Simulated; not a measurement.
**Rh(100) / 5.5 Å vacuum / Pd(100) under bias**

Aim: the current through Rh(100) / 5.5 Å vacuum / Pd(100) against voltage, with the density solved under bias.

Calculated with an electronic-structure code; plane-wave DFT, PBEsol, PAW files; density and current solved under bias between two reservoirs (Landauer), atoms on ideal sites; PAW set soft_1.

### 1. The starting structure

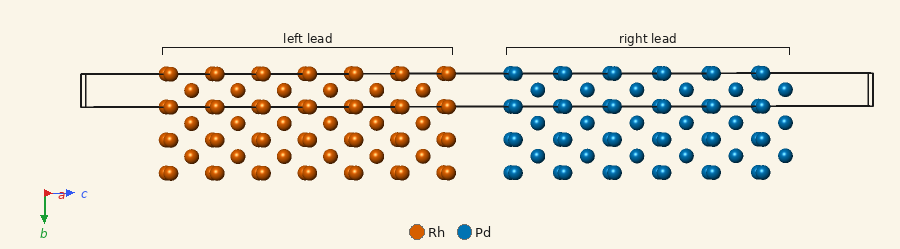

The cell as given, from the side, with the c axis across the page (rhodium orange, palladium blue). 1×3×1 cells are drawn. Some periodic images of atoms are drawn too.

The cell holds 25 atoms: 13 Rh and 12 Pd. Cell: a = 2.689 Å, b = 2.689 Å, c = 64.699 Å, α = 90.0°, β = 90.0°, γ = 90.0°. It derives from Rh and Pd. Regions: left lead, 13 atoms (13 Rh); right lead, 12 atoms (12 Pd). Vacuum lies along c.

### 2. Current against voltage

The density is solved on a 7×7 mesh with one point along the slab's normal, since vacuum closes the cell; the transmission takes a finer 16×16 mesh, because tunnelling weighs small parts of the zone. The current is taken at 300 K, and the energy step of 0.036 eV resolves that Fermi function; the density is filled with the wider smearing of 0.1 eV, which the coarser mesh needs. The outer part of each lead acts as a reservoir. Both signs of the bias are run because the two electrodes differ.

The input, input.yaml:

```yaml
crystal:
  lattice:
    - [2.6891977995, 0.0, 0.0]
    - [0.0, 2.6891977995, 0.0]
    - [0.0, 0.0, 64.6990603473]
  atoms:
    - { symbol: Rh, position: [0.0, 0.0, 0.1081932251] }
    - { symbol: Rh, position: [0.5, 0.5, 0.1375839147] }
    - { symbol: Rh, position: [0.0, 0.0, 0.1669746043] }
    - { symbol: Rh, position: [0.5, 0.5, 0.1963652939] }
    - { symbol: Rh, position: [0.0, 0.0, 0.2257559835] }
    - { symbol: Rh, position: [0.5, 0.5, 0.2551466731] }
    - { symbol: Rh, position: [0.0, 0.0, 0.2845373627] }
    - { symbol: Rh, position: [0.5, 0.5, 0.3139280523] }
    - { symbol: Rh, position: [0.0, 0.0, 0.3433187419] }
    - { symbol: Rh, position: [0.5, 0.5, 0.3727094315] }
    - { symbol: Rh, position: [0.0, 0.0, 0.4021001211] }
    - { symbol: Rh, position: [0.5, 0.5, 0.4314908107] }
    - { symbol: Rh, position: [0.0, 0.0, 0.4608815003] }
    - { symbol: Pd, position: [0.0, 0.0, 0.5458904629] }
    - { symbol: Pd, position: [0.5, 0.5, 0.5773374003] }
    - { symbol: Pd, position: [0.0, 0.0, 0.6087843378] }
    - { symbol: Pd, position: [0.5, 0.5, 0.6402312752] }
    - { symbol: Pd, position: [0.0, 0.0, 0.6716782127] }
    - { symbol: Pd, position: [0.5, 0.5, 0.7031251502] }
    - { symbol: Pd, position: [0.0, 0.0, 0.7345720876] }
    - { symbol: Pd, position: [0.5, 0.5, 0.7660190251] }
    - { symbol: Pd, position: [0.0, 0.0, 0.7974659625] }
    - { symbol: Pd, position: [0.5, 0.5, 0.8289129] }
    - { symbol: Pd, position: [0.0, 0.0, 0.8603598374] }
    - { symbol: Pd, position: [0.5, 0.5, 0.8918067749] }
kpoints:
  mp_grid: { grid: [7, 7, 1] }
hamiltonian:
  xc: pbesol
  pseudopotentials: { kind: paw, paw: { folder: soft_1 }, xc_functional: pbe }
scf:
  occupations: { method: fermi_dirac, width: 0.1 }
  max_iter: 80
output:
  current_voltage:
    leads: [[5, 7], [18, 20]]
    bias: [0.8, -0.8, 1.6, -1.6]
    kmesh: [16, 16]
    de: 0.036
    electrode_ends: [12, 13]
  write_potential: true
  write_density: true
  volumetric_format: npy
  elf: true
```

On the command line:

```bash
> dft run input.yaml --threads 4 --pin off --max-ram 15360MiB --backend cpu --events-out ev --progress --plain --runs-dir out
```

Numbers of over 12 decimals in the logs are rounded to 6 here.

Log:

```text
Engine: dft, x86_64-unknown-linux-gnu
Pseudopotentials: kind: paw
Pseudopotential: Rh, paw, valence charge 17, recommended cutoff 420 eV (normal), soft_1/Rh.paw
Pseudopotential: Pd, paw, valence charge 18, recommended cutoff 420 eV (normal), soft_1/Pd.paw
Functional definition: PBEsol
  exchange = pbesol_x
  correlation = pbesol_c
Crystal: 25 atoms, lattice volume = 467.890 Å³
Basis set: ecut = 420 eV, 9253 PW (Γ)
Bands: 263, of which v1, the nominal top of the filled ones, is band 219 counted from 1 (218 counted from 0)
Symmetry: 8 space group operations
Space group: P4mm (ITA 99), of the structure as read, at distance tolerance 7.8e-5 Å
k-points: 10 of 49
Non-local potential: Rh, projectors of the file, l = 0: 3, l = 1: 2, l = 2: 2, l = 3: 1
Non-local potential: Pd, projectors of the file, l = 0: 2, l = 1: 2, l = 2: 2, l = 3: 1
PAW form: soft (Blöchl's): semilocal exchange-correlation on the pseudo side does not see the compensation charge
PAW frozen core: Rh, regenerated for the run's functional, and the local potential with it (the file was generated under x = pbe(κ = 0.804, μ = 0.219515), c = pbe(β = 0.066725))
PAW frozen core: Pd, regenerated for the run's functional, and the local potential with it (the file was generated under x = pbe(κ = 0.804, μ = 0.219515), c = pbe(β = 0.066725))
PAW one-centre angular grid: Rh, 590 points (default); XC on 64 Gauss nodes
PAW one-centre angular grid: Pd, 590 points (default); XC on 64 Gauss nodes
Initial wavefunctions: pseudopotential atomic-orbital guess
Functional: x = pbesol(κ = 0.804, μ = 0.123457), c = pbesol(β = 0.046)
SCF iter   1: F=—  HF=-165352.143454 eV  |F-HF|=—  |Δ(HF+E_count)|=         —  Δρ=2.78e-1  dr2=6.00e4  ethr=3.10e-3  ⟨swp⟩=6.0  Hψ=10378  notcnv=0  defer=48
preconditioner: auto → LDOS  [metal: Δε(μ)=0.015 eV  Ē_g=7.286 eV  σ=0.100 eV  W_gap=0.04  n_scr=162 (ndim 8)  ℏωp=26.4 eV  f_vac=0.219  D(μ)=23.49/eV (n_scr^D=218)  β→1.0]
SCF iter   2: F=—  HF=-165384.227251 eV  |F-HF|=—  |Δ(HF+E_count)|=    3.21e1  Δρ=2.50e-1  dr2=3.85e4  ethr=3.10e-3  ⟨swp⟩=3.5  Hψ=7080  notcnv=0  defer=131
SCF iter   3: F=—  HF=-165300.410023 eV  |F-HF|=—  |Δ(HF+E_count)|=    8.38e1  Δρ=1.07e-1  dr2=1.07e4  ethr=3.10e-3  ⟨swp⟩=3.6  Hψ=6901  notcnv=0  defer=115
SCF iter   4: F=—  HF=-165286.695304 eV  |F-HF|=—  |Δ(HF+E_count)|=    1.37e1  Δρ=6.99e-2  dr2=4.12e3  ethr=3.10e-3  ⟨swp⟩=2.3  Hψ=4056  notcnv=0  defer=157
SCF iter   5: F=—  HF=-165282.129461 eV  |F-HF|=—  |Δ(HF+E_count)|=    4.57e0  Δρ=4.74e-2  dr2=1.61e3  ethr=3.10e-3  ⟨swp⟩=2.2  Hψ=3232  notcnv=0  defer=176
SCF iter   6: F=—  HF=-165281.282890 eV  |F-HF|=—  |Δ(HF+E_count)|=   8.47e-1  Δρ=8.02e-3  dr2=3.16e0  ethr=3.10e-3  ⟨swp⟩=1.4  Hψ=2770  notcnv=0  defer=173
[...]
bias -1.6 V, iteration  9: dr2 3.16e-7 eV, mean Fermi level 14.6493 eV
bias -1.6 V, iteration 10: dr2 1.15e-7 eV, mean Fermi level 14.6493 eV
bias -1.6 V, iteration 11: dr2 1.96e-8 eV, mean Fermi level 14.6493 eV
transmission: 190 of 1890 steps passed
transmission: 378 of 1890 steps passed
[...]
transmission: 1890 of 1890 steps passed
WARN: The output density's exchange-correlation potential varies sharply where the density is thin. Do not read a vacuum level from v_tot or v_xc, or from such a field of the output density. On a cell that repeats whose density bears no net charge and no dipole along the vacuum's axis use v_es (v_loc + v_h of the components); under efield.dipole_correction with no amplitude use v_es + v_field, which holds any externa [...]
SCF converged after 17 iterations
Free energy (F): -165281.244192 eV
Harris-Foulkes:  -165281.244192 eV  (|F-HF|=1.54e-8)
Internal energy: -165279.958311 eV  (E = F + TS)
E sigma→0 (E₀):  -165280.601252 eV
Entropy (-TS):   -1.285881 eV (-51.435 meV/atom)
Fermi energy:    14.636050 eV
--- Per-component energies (eV) ---
  E_band       = -5536.670067
  E_kinetic    = 12353.438557
  E_local      = -752861.767788  (includes V_loc(G=0)·N_el)
  E_nonlocal   = 8377.551844
  E_hartree    = 370424.893357
  E_xc         = -4253.603700
  E_vxc        = -5372.440414  (∫ρ·V_xc dr)
  E_paw        = -90964.204177  (= ΣΔE_a)
  E_vpaw       = -8883.246648  (= ΣTr[D̂ρ^β])
  E_aug_tail   = 0.003766  (compensation charges beyond the density's cutoff)
  E_ewald      = 291636.508922
  E_core_change = 7.220909  (= ΣΔE_core)
  E_smearing   = -1.285881  (= −TS)
  E_closure    = -0.000000  (closes the sum)
  Σ components = -165281.244192   (vs F -165281.244192, Δ=0.00e0)
--- Band table (eV; the first three rows and the last of 10) ---
  k-point 0: bands = [... 215 lower, 14.3241, 14.3241, 14.3873, 14.4884, 14.5024, 14.5396, 14.5396, 14.5639, ... 40 higher]
  k-point 1: bands = [... 215 lower, 14.0916, 14.1240, 14.1763, 14.2488, 14.2555, 14.2560, 14.2709, 14.3448, ... 40 higher]
  k-point 2: bands = [... 215 lower, 14.1684, 14.1922, 14.2765, 14.2929, 14.3523, 14.3975, 14.4277, 14.4477, ... 40 higher]
  k-point 9: bands = [... 215 lower, 15.2945, 15.2981, 15.3007, 15.3062, 15.3108, 15.3327, 15.3893, 15.5147, ... 40 higher]
--- Current–voltage curve ---
  leads      : [5, 7] from 7.00 to 29.82 and [18, 20] from 35.32 to 57.70 Å, reservoirs outside 21.52 and 43.46
  electrodes : end at 29.82 and 35.32 Å
  density    : 302 bands, filled at a thermal energy of 1.000e-1 eV; current at 300 K
  bias (V)   current (A)   every other point   every other energy   edges, levels   drop (V)   electrons moved   misfit (meV)   iterations
        +0      0.0000e0            0.0000e0             0.0000e0        0.0000e0     +0.000            0.00e0           62.1   11
      +0.8     2.0303e-6           2.0976e-6            2.0196e-6       1.8229e-8     +0.791           1.16e-2           63.9   16
      -0.8    -1.9675e-6          -1.8624e-6           -1.9655e-6       2.6955e-7     -0.792          -1.19e-2           64.1   10
      +1.6     3.8127e-6           3.8632e-6            3.7991e-6       2.6729e-8     +1.581           2.33e-2           64.5   14
      -1.6    -3.4555e-6          -3.3569e-6           -3.4455e-6       2.7997e-8     -1.583          -2.37e-2           65.8   11
  At 0 V the conductance is 2.2689e-6 S, 3.1374e13 S/m².
```

It took 18 min on 4 threads of Intel Xeon Platinum 8488C (Sapphire Rapids), shared host; peak memory 3.7 GiB.

Reading the cycles: dr2 is the Hartree energy of the density residual (eV), the measure of convergence; HF is the Harris–Foulkes estimate of the energy, which meets the free energy F at convergence.

This step gave:

```
free energy                               : -165281.2442 eV
energy at zero smearing                   : -165280.6013 eV
Fermi energy                              : 14.64 eV
conductance at 0 V                        : 3.14e13 S/m²
conductance at 0 V per cell               : 0.02928 G₀
current at 0.8 V                          : 2.03e-6 A
voltage drop at 0.8 V                     : 0.7909 V
current at -0.8 V                         : -1.97e-6 A
voltage drop at -0.8 V                    : -0.7916 V
current at 1.6 V                          : 3.81e-6 A
voltage drop at 1.6 V                     : 1.581 V
current at -1.6 V                         : -3.46e-6 A
voltage drop at -1.6 V                    : -1.583 V
cell area                                 : 7.232 Å²
I/V at the lowest positive bias, per cell : 0.03275 G₀
```

Cell area 7.232 Å². Current through one cell, I against bias:

| bias (V) | current through one cell, I (μA) |
| --- | --- |
| -1.60 | -3.46 |
| -0.80 | -1.97 |
| 0.00 | 0 |
| 0.80 | 2.03 |
| 1.60 | 3.81 |

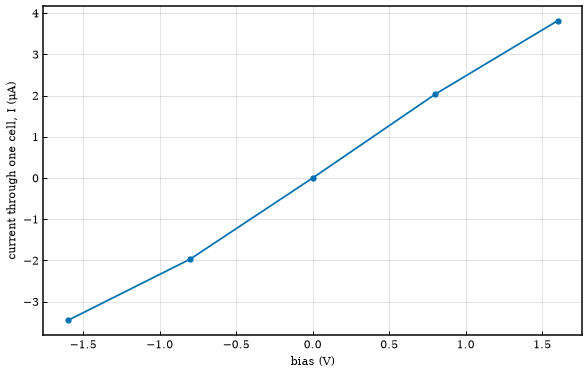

Current through one cell, I against bias.

Curves for up to five of the biases; the window between the two Fermi levels is ±V/2. Table of transmission per spin, zone mean by energy, zero at the mean Fermi level; read off at these points:

| energy (eV) | 0 V | 0.8 V | -0.8 V | 1.6 V | -1.6 V |
| --- | --- | --- | --- | --- | --- |
| -1.000 | - | - | - | 0.00573 | 0.0101 |
| -0.750 | - | - | - | 0.0156 | 0.0170 |
| -0.540 | - | 0.0298 | 0.0403 | 0.0204 | 0.0189 |
| -0.500 | - | 0.0269 | 0.0365 | 0.0191 | 0.0177 |
| -0.396 | - | 0.0334 | 0.0385 | 0.0216 | 0.0263 |
| -0.250 | 0.0333 | 0.0344 | 0.0332 | 0.0224 | 0.0305 |
| -0.216 | 0.0297 | 0.0390 | 0.0330 | 0.0229 | 0.0279 |
| -0.144 | 0.0373 | 0.0301 | 0.0326 | 0.0281 | 0.0316 |
| 0.000 | 0.0286 | 0.0346 | 0.0363 | 0.0360 | 0.0315 |
| 0.072 | 0.0307 | 0.0321 | 0.0308 | 0.0341 | 0.0288 |
| 0.180 | 0.0283 | 0.0298 | 0.0279 | 0.0413 | 0.0303 |
| 0.250 | 0.0266 | 0.0328 | 0.0325 | 0.0330 | 0.0335 |
| 0.288 | 0.0257 | 0.0372 | 0.0257 | 0.0364 | 0.0322 |
| 0.500 | - | 0.0326 | 0.0270 | 0.0368 | 0.0314 |
| 0.684 | - | 0.0309 | 0.0283 | 0.0455 | 0.0309 |
| 0.750 | - | - | - | 0.0388 | 0.0305 |
| 1.000 | - | - | - | 0.0429 | 0.0343 |

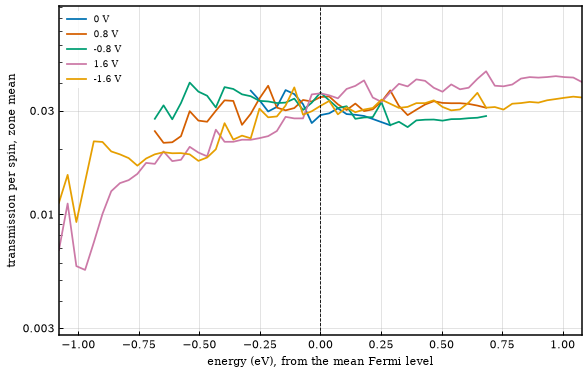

Transmission per spin, zone mean against energy.

The open channels of the leads at 0 V, zone mean by energy, zero at the Fermi level:

| energy (eV) | channels left | channels right |
| --- | --- | --- |
| -0.288 | 1.92 | 2.30 |
| -0.252 | 1.94 | 2.23 |
| -0.216 | 1.98 | 2.09 |
| -0.180 | 2.08 | 2.05 |
| -0.144 | 2.11 | 1.89 |
| -0.108 | 2.23 | 1.85 |
| -0.072 | 2.23 | 1.77 |
| -0.036 | 2.23 | 1.68 |
| 0.000 | 2.33 | 1.55 |
| 0.036 | 2.25 | 1.17 |
| 0.072 | 2.25 | 0.996 |
| 0.108 | 2.30 | 0.824 |
| 0.144 | 2.25 | 0.840 |
| 0.180 | 2.23 | 0.730 |
| 0.216 | 2.36 | 0.684 |
| 0.252 | 2.42 | 0.676 |
| 0.288 | 2.42 | 0.754 |

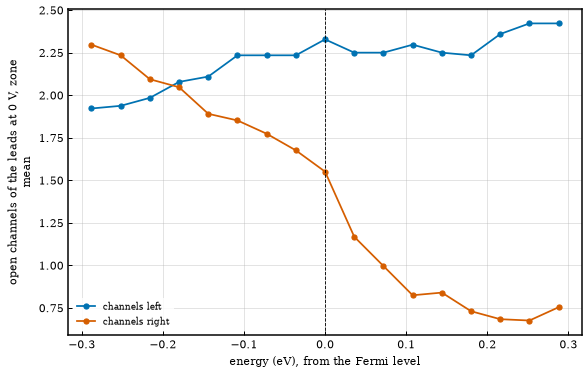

Open channels of the leads at 0 V, zone mean, plotted against energy.

Hartree potential energy less that at 0 V, planar mean against z:

| z (Å) | 0.8 V (eV) | -0.8 V (eV) | 1.6 V (eV) | -1.6 V (eV) |
| --- | --- | --- | --- | --- |
| 0 | 0.00476 | 0.00133 | 0.0065 | 0.00338 |
| 5 | 0.362 | -0.358 | 0.725 | -0.717 |
| 10 | 0.395 | -0.397 | 0.792 | -0.792 |
| 15 | 0.394 | -0.394 | 0.788 | -0.788 |
| 20 | 0.390 | -0.391 | 0.780 | -0.784 |
| 25 | 0.387 | -0.392 | 0.775 | -0.785 |
| 30 | 0.393 | -0.396 | 0.787 | -0.794 |
| 35 | -0.404 | 0.403 | -0.809 | 0.805 |
| 40 | -0.401 | 0.401 | -0.803 | 0.801 |
| 45 | -0.403 | 0.399 | -0.805 | 0.797 |
| 50 | -0.402 | 0.402 | -0.805 | 0.806 |
| 55 | -0.404 | 0.403 | -0.807 | 0.807 |
| 60 | -0.337 | 0.343 | -0.679 | 0.687 |

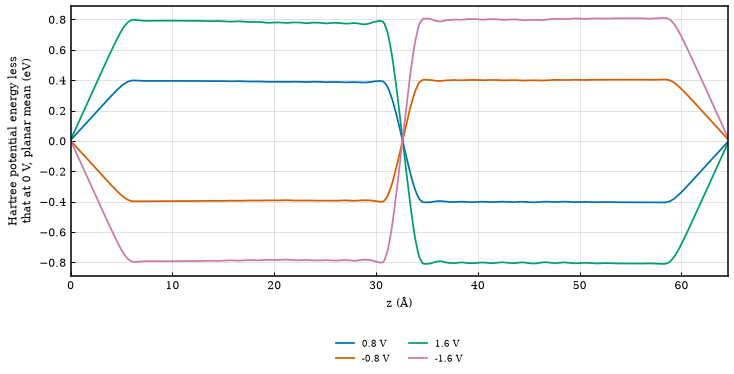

Hartree potential energy less that at 0 V, planar mean against z.

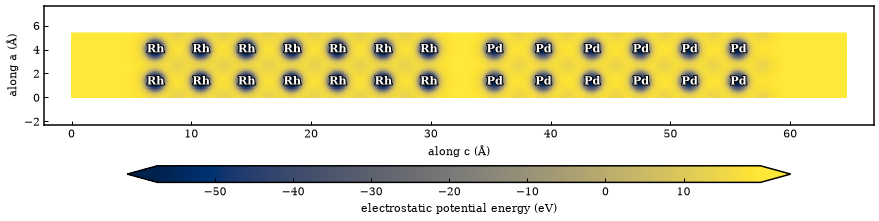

Electrostatic potential energy in the ca plane at fractional y = 0.000, with atoms of Rh and Pd within 0.2 Å of it. With pseudopotentials it is smooth inside the atoms' cores, unlike the true potential. The map starts off the cell's origin, so that atoms lie inside it.

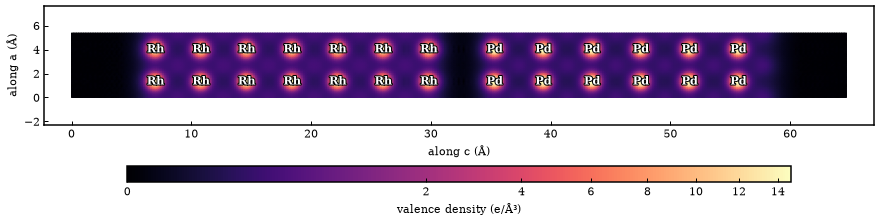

Valence density in the ca plane at fractional y = 0.000, with atoms of Rh and Pd within 0.2 Å of it. It is the smooth field of the valence electrons, not physical close to the nuclei. The map starts off the cell's origin, so that atoms lie inside it. The colour scale is stretched toward low values.

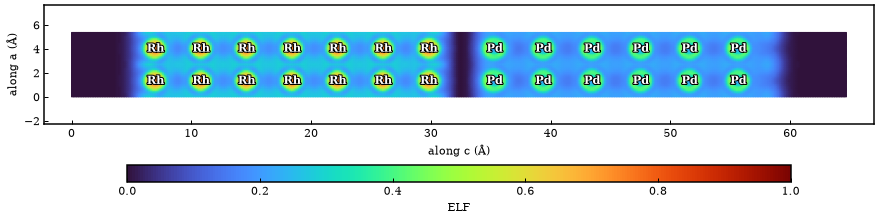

ELF in the ca plane at fractional y = 0.000, with atoms of Rh and Pd within 0.2 Å of it. It is the smooth field of the valence electrons, not physical close to the nuclei. The map starts off the cell's origin, so that atoms lie inside it.

The biased cycles converged, and the potential of a lead differs from one period to the next by at most 66 meV, more than the few hundredths of an eV wanted.

By hand: at 1.6 V the transmission averages 0.0302 per spin between −V/2 and V/2, so I ≈ G0 T V = 7.748×10⁻⁵ S × 0.0302 × 1.6 V = 3.7e-6 A, against 3.8e-6 A from the program's sum.

### 3. Slope of the curve

This step: plane-wave DFT, PBEsol, PAW files; density and current solved under bias between two reservoirs (Landauer), differences of the sweep; PAW set soft_1.

dI/dV by differences against bias:

| bias (V) | dI/dV by differences (G0 a cell) |
| --- | --- |
| -1.200 | 0.0240 |
| -0.400 | 0.0317 |
| 0.400 | 0.0328 |
| 1.200 | 0.0288 |

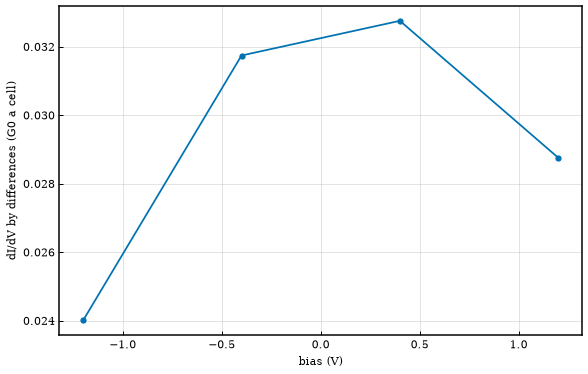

dI/dV by differences, plotted against bias.

Rectification, by row:

| \|V\| (V) | I(+V) / \|I(-V)\| |
| --- | --- |
| 0.8 | 1.032 |
| 1.6 | 1.103 |

### 4. What came out

| Quantity | Value |
| --- | --- |
| conductance at 0 V | 3.1e13 S/m² |
| current density at -1.6 V | -4.78e13 A/m² |
| current density at -0.8 V | -2.72e13 A/m² |
| current density at 0.8 V | 2.81e13 A/m² |
| current density at 1.6 V | 5.27e13 A/m² |
| voltage drop at 1.6 V | 1.58 V |

In words: The junction passes 5.3e13 A/m² at 1.6 V and has a conductance of 3.1e13 S/m² at 0 V. With 0.029 G0 per surface cell the junction is in the tunnelling regime. 98.8 % of the bias falls between the cuts in the two leads at 1.6 V, the rest at the reservoirs. From 0.8 to 1.6 V in size, I/V changes by a factor of 0.94 on the positive branch (near linear) and 0.88 on the negative one (near linear). At ±1.6 V the current is 1.1 times larger when the lower lead has the higher Fermi level, and the half mesh gives the same sense (1.2). The leads' potential fails to repeat by up to 66 meV, more than the few hundredths of an eV wanted. On every other k-point the current differs by up to 5.3 % (at -0.8 V), a sign, though no proof, that the mesh serves. Pd(100) is compressed by 2.2 % in plane to fit Rh(100), at its own atomic volume.

[Logs are printed without paths, hosts, clocks, repeated set-up lines and the standing remarks that a program may print on its own settings, such as how far it seeks lower states.]

[Hosts, paths, dates, database ids (printed as entryN), source tags and the programs' standing remarks are cut or masked in the printed files.]
